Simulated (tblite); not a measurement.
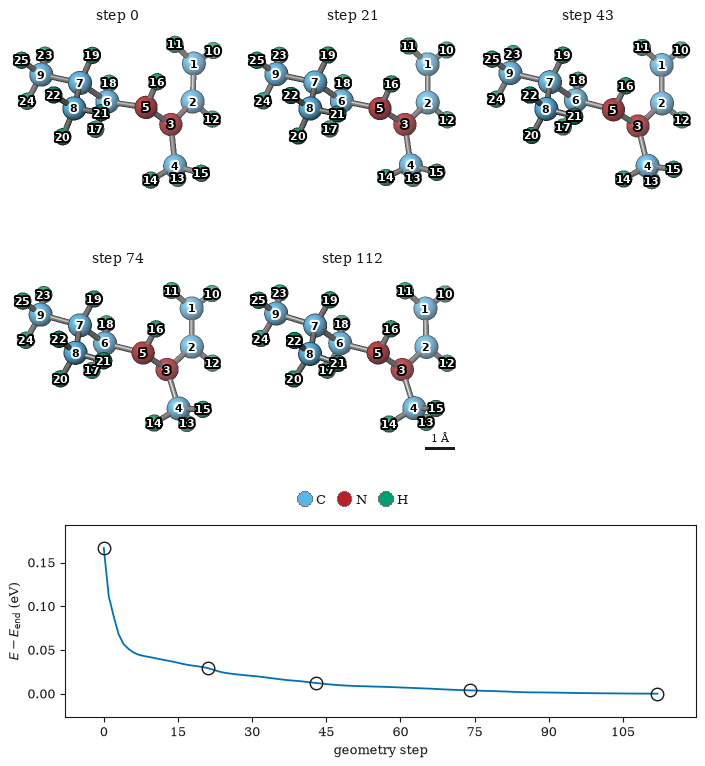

Frames of a relaxation of C$_{7}$H$_{16}$N$_{2}$, marked on the history of the run. The picture is a ball-and-stick view, seen at a tilt.

Method: tblite 0.8.0, GFN2-xTB geometry optimisation, gas phase. 

What happens along the run?

Over 112 geometry steps the energy falls by 0.167 eV. The largest move after the best rigid fit is that of H13, 0.54 Å. By element the largest moves are H 0.54 Å, C 0.21 Å, N 0.21 Å. Near-neighbour distances that change, for instance: N5–C6 1.478 → 1.458 Å, N3–N5 1.422 → 1.406 Å, C1–H11 1.092 → 1.076 Å, C8–H20 1.097 → 1.087 Å. Among the angles between lasting bonds that change: C1–C2–N3 131.5° → 127.0°, N3–C4–H14 112.3° → 108.2°, C4–N3–N5 116.8° → 112.8°. From step 0 to 21: H21 moves most (0.12 Å), energy −0.137 eV. From step 21 to 43: H atoms move most (0.17 Å), energy −0.017 eV. From step 43 to 74: H13 moves most (0.18 Å), energy −0.008 eV. From step 74 to 112: H13 moves most (0.17 Å), energy −0.004 eV.

```tsv
step	E − E(0), eV
0	0.0000
1	-0.0549
2	-0.0781
3	-0.0987
4	-0.1097
5	-0.1154
6	-0.1194
7	-0.1219
8	-0.1234
9	-0.1244
10	-0.1255
15	-0.1312
21	-0.1373
26	-0.1439
31	-0.1467
37	-0.1509
42	-0.1538
48	-0.1569
53	-0.1581
58	-0.1590
64	-0.1604
69	-0.1617
74	-0.1628
80	-0.1638
85	-0.1649
91	-0.1653
96	-0.1658
101	-0.1661
107	-0.1664
112	-0.1665
```

Run time: the GFN2-xTB geometry optimisation behind this (25 atoms in its input) needed 0.96 s of wall time on one thread of Arm Neoverse V1, with a peak memory of 0.18 GiB. The host was shared, so the time is rough.
